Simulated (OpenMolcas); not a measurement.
# Run report: SnH$_{3}$O$_{2}$, excited-state calculation (part 1 of 4)

- system: SnH$_{3}$O$_{2}$, multiplicity 2
- method: CASSCF/ANO-R1, sfX2C (OpenMolcas 26.06)

The geometry comes from this level: PBE0-D4/def2-TZVP.

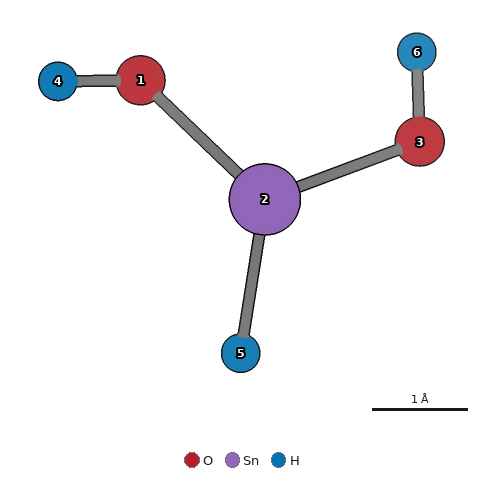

Fig. 1: The structure (ball-and-stick view, seen on its broad side; atoms are numbered from 1 in the order of the input). Sticks mark near contacts.

**Input file**
```
* H3O2Sn CASSCF

&GATEWAY
  Coord=mol.xyz
  Basis=ANO-R1
  Group=NoSym
  RICD

&SEWARD

&RASSCF
  FileOrb=$CurrDir/step1.RasOrb
  Spin=2
  Nactel=5 0 0
  Inactive=32
  Ras2=5
  CIRoot=5 5 1
  OrbListing=Nothing
  OrbAppear=Compact
```

**File mol.xyz**
```
6

O     -1.248300    -0.684700    -0.233400
Sn     0.417000     0.302500    -0.639600
O      1.413900    -0.038300     1.016700
H     -1.852000    -0.783400    -0.973600
H      0.128600     2.026100    -0.624300
H      1.182700    -0.886000     1.408100
```

Hardware: 1 thread of AMD EPYC (Zen 3), 128 GiB of memory available, shared host.

Run as:
```bash
export MOLCAS_MEM=1860
pymolcas step2.input > step2.log
```

**The program's output**
```
--- Start Module: gateway ---

                                              &GATEWAY

                       available to each process: 1.9 GB of memory, 1 thread

++    Symmetry information:
      ---------------------

                    Character Table for C1

                             E
                    a        1  x, y, xy, Rz, z, xz, Ry, yz, Rx, I
--

++    Basis set information:
      ----------------------

      Basis set label: O.ANO-R...3S2P1D.

      Electronic valence basis set:
      ------------------
      Associated Effective Charge   8.000000 au
      Associated Actual Charge      8.000000 au
      Nuclear Model: Finite nucleus - Gaussian distribution
        Gaussian exponent, Xi/bohr**(-2):  5.86314E+08

      Shell  nPrim  nBasis  Cartesian Spherical Contaminant
         s      13       3        X
         p       8       2        X
         d       4       1                 X

      Basis set label: SN.ANO-R...6S5P3D1F.

      Electronic valence basis set:
      ------------------
      Associated Effective Charge  50.000000 au
      Associated Actual Charge     50.000000 au
      Nuclear Model: Finite nucleus - Gaussian distribution
        Gaussian exponent, Xi/bohr**(-2):  1.90677E+08

      Shell  nPrim  nBasis  Cartesian Spherical Contaminant
         s      23       6        X
         p      18       5        X
         d      12       3                 X
         f       6       1                 X

      Basis set label: O.ANO-R...3S2P1D.

      Electronic valence basis set:
      ------------------
      Associated Effective Charge   8.000000 au
      Associated Actual Charge      8.000000 au
      Nuclear Model: Finite nucleus - Gaussian distribution
        Gaussian exponent, Xi/bohr**(-2):  5.86314E+08

      Shell  nPrim  nBasis  Cartesian Spherical Contaminant
         s      13       3        X
         p       8       2        X
         d       4       1                 X

      Basis set label: H.ANO-R...2S1P.

      Electronic valence basis set:
      ------------------
      Associated Effective Charge   1.000000 au
      Associated Actual Charge      1.000000 au
      Nuclear Model: Finite nucleus - Gaussian distribution
        Gaussian exponent, Xi/bohr**(-2):  2.12482E+09

      Shell  nPrim  nBasis  Cartesian Spherical Contaminant
         s       7       2        X
         p       4       1        X
--

++    Molecular structure info:
      -------------------------

                    ************************************************
                    **** Cartesian Coordinates / bohr, angstrom ****
                    ************************************************

     Center  Label                x              y              z                     x              y              z
        1      O1              -2.358945      -1.293895      -0.441062             -1.248300      -0.684700      -0.233400
        2      SN2              0.788016       0.571642      -1.208669              0.417000       0.302500      -0.639600
        3      O3               2.671884      -0.072377       1.921285              1.413900      -0.038300       1.016700
        4      H4              -3.499773      -1.480411      -1.839837             -1.852000      -0.783400      -0.973600
        5      H5               0.243019       3.828774      -1.179756              0.128600       2.026100      -0.624300
        6      H6               2.234979      -1.674297       2.660923              1.182700      -0.886000       1.408100

                    ***************************************
                    *    InterNuclear Distances / bohr    *
                    ***************************************

               1 O1            2 SN2           3 O3            4 H4            5 H5            6 H6
    1 O1       0.000000
    2 SN2      3.738023        0.000000
    3 O3       5.690521        3.709491        0.000000
    4 H4       1.814621        4.795251        7.363284        0.000000
    5 H5       5.792895        3.302539        5.543899        6.529291        0.000000
    6 H6       5.556182        4.702307        1.817719        7.292586        7.000180        0.000000

                    *******************************************
                    *    InterNuclear Distances / angstrom    *
                    *******************************************

               1 O1            2 SN2           3 O3            4 H4            5 H5            6 H6
    1 O1       0.000000
    2 SN2      1.978076        0.000000
    3 O3       3.011294        1.962978        0.000000
    4 H4       0.960256        2.537537        3.896482        0.000000
    5 H5       3.065468        1.747629        2.933705        3.455152        0.000000
    6 H6       2.940205        2.488354        0.961895        3.859071        3.704336        0.000000
--

            Nuclear Potential Energy            276.87986913 au

--- Stop Module: gateway /rc=_RC_ALL_IS_WELL_ ---
--- Module gateway spent 7 seconds ---

--- Start Module: seward ---

                                              &SEWARD

                       available to each process: 1.9 GB of memory, 1 thread

               SEWARD will generate:
                  Multipole Moment integrals up to order  2
                  Kinetic Energy integrals
                  Nuclear Attraction integrals (finite nuclei - Gaussian type)
                  One-Electron Hamiltonian integrals
                  Velocity integrals
                  Relativistic X2C integrals
                  Orbital angular momentum around (  0.6356   0.3058  -0.7850 )
                  Velocity quadrupole around (  0.6356   0.3058  -0.7850 )
                  Atomic mean-field integrals
                  RI decomposed two-electron repulsion integrals stored Cholesky style
                   - acCD auxiliary basis
                   - CD Threshold:   1.00E-04

                   Integrals are discarded if absolute value <: 1.00E-14
                   Integral cutoff threshold is set to       <: 1.00E-16

            Nuclear Potential Energy            276.87986913 au

      Basis set specifications :
      Symmetry species         a
      Basis functions           86

--- Stop Module: seward /rc=_RC_ALL_IS_WELL_ ---
--- Module seward spent 4 seconds ---

--- Start Module: rasscf ---

                                              &RASSCF

                       available to each process: 1.9 GB of memory, 1 thread

      Header of the ONEINT file:
      --------------------------

      OrdInt status: non-squared

      Cartesian coordinates in angstrom:
      -----------------------------------------------------
      No.  Label        X            Y            Z
      -----------------------------------------------------
       1   O1        -1.24830000  -0.68470000  -0.23340000
       2   SN2        0.41700000   0.30250000  -0.63960000
       3   O3         1.41390000  -0.03830000   1.01670000
       4   H4        -1.85200000  -0.78340000  -0.97360000
       5   H5         0.12860000   2.02610000  -0.62430000
       6   H6         1.18270000  -0.88600000   1.40810000
      -----------------------------------------------------
      Nuclear repulsion energy =  276.87986913

++    Wave function specifications:
      -----------------------------

      Number of closed shell electrons          64
      Number of electrons in active shells       5
      Max number of holes in RAS1 space          0
      Max nr of electrons in RAS3 space          0
      Number of inactive orbitals               32
      Number of active orbitals                  5
      Number of secondary orbitals              49
      Spin quantum number                      0.5
      State symmetry                             1
--

++    Orbital specifications:
      -----------------------

      Symmetry species                           1
                                                 a
      Frozen orbitals                            0
      Inactive orbitals                         32
      Active orbitals                            5
      RAS1 orbitals                              0
      RAS2 orbitals                              5
      RAS3 orbitals                              0
      Secondary orbitals                        49
      Deleted orbitals                           0
      Number of basis functions                 86
--

++    CI expansion specifications:
      ----------------------------

      Number of CSFs                            75
      Number of determinants                   100
      Number of root(s) required                 5
      Root chosen for geometry opt.              5
      CI roots used                              1     2     3     4     5
      weights                                0.200 0.200 0.200 0.200 0.200
      highest root included in the CI            5
      max. size of the explicit Hamiltonian     75
--

++    Optimization specifications:
      ----------------------------

      RASSCF algorithm: LK RI/DF
      Maximum number of macro iterations       200
      Maximum number of SX iterations          100
      Threshold for RASSCF energy            1.000E-08
      Threshold for max MO rotation          1.000E-01
      Threshold for max BLB element          1.000E-04
      Level shift parameter                  5.000E-01
      Make Quasi-Newton update
--

      The MO-coefficients are taken from the file:
      step1.RasOrb
      Title: RASSCF canonical orbitals for CASPT2

      Total molecular charge    0.00

      ************************************************************************************************************************
      *                                            Wave function control section                                             *
      ************************************************************************************************************************

                                         RASSCF iterations: Energy and convergence statistics
                                         ----------------------------------------------------
```

Cost: the OpenMolcas run behind this (6 atoms in its input) took 30 s of wall time on one thread of AMD EPYC 7R43 (Zen 3). The machine was shared with other jobs, which can slow a run.
